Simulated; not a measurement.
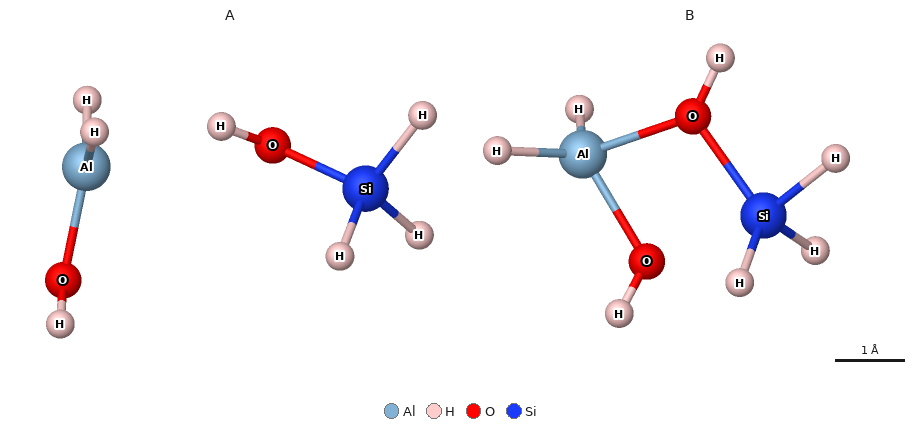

Two geometries of AlSiH7O2, drawn at one scale. One is the start of a relaxation, the other its converged end. Style: ball-and-stick. Shown at a tilt.

The calculation used RKS PBE0-D4/6-31G* in the program. Settings: no spin polarisation; force threshold 0.03 eV/Å; at most 50 steps.

**Which geometry has the lower energy?**

Structure B is the relaxed one. The run was meant to prepare an end point of a later path (reaction) calculation, from a guessed geometry; whether the relaxed structure still is that end point isn't judged here. The largest move after the best rigid fit is that of an O atom, 2.00 Å. Largest moves by element: O 2.00 Å, H 1.55 Å, Si 1.07 Å, Al 0.69 Å. Among the contacts that change: O–Si 5.103 → 2.061 Å, Al–Si 4.503 → 2.984 Å, Al–O 2.968 → 1.903 Å, O–Si 1.669 → 1.785 Å. New bonds form, among them: Al–O (2.97 → 1.90 Å). Among the angles between lasting bonds that change: O–Si–H 111.8° → 90.9°, O–Si–H 106.1° → 117.9°, O–Si–H 111.5° → 119.3°. Among other motions, torsion angles change about Al–O by about 35°. After 20 accepted moves (22 points after the start) the energy has fallen by 1.023 eV. The largest force component goes from 0.91 to 0.0047 eV/Å. The line search rejected the trial steps at points 16, 21 of the run, counted from 0.

Run time: the PBE0-D4/6-31G* relaxation behind this (11 atoms in its input) took 1.7 min on one thread of Arm Neoverse V1, with a peak memory of 0.16 GiB. Launch command: `dft run input.yaml --threads 1 --pin off --max-ram 2048MiB --backend cpu --events-out ev --progress --plain --runs-dir out`. The host was shared with other jobs. The program was a development build.
